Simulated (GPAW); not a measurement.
# Charge redistribution in TiAl

TiAl, tetragonal, space group P4/mmm (No. 123), a = 2.832 Å and c = 4.070 Å. Plotted is the PBE density from GPAW (a 700 eV cutoff and 14 × 14 × 10 k-points) minus the superposed densities of free spherical atoms, in a plane that holds the shortest Ti–Ti distance. Green marks more electrons than in the free atoms, pink fewer; grey discs hide the 0.65 Å about each nucleus in or near the plane.

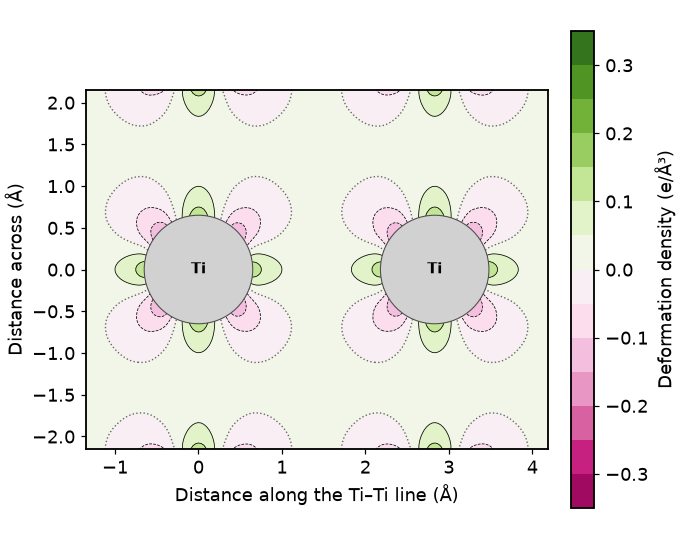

The two atoms are 2.83 Å apart. Halfway between them the deformation density is 0.037 e/Å³. In the whole cell, more than half an ångström from the nuclei, the deformation density runs from −0.274 to 0.230 e/Å³. The run says nothing on whether this crystal structure is the stable one.

Values given without a source come from calculations.

Run time: 15 s on 4 MPI ranks of Arm Neoverse V2, shared host (GPAW, SCF and density, PBE, TiAl, 2 atoms, k-mesh 14×14×10, cutoff 700 eV).
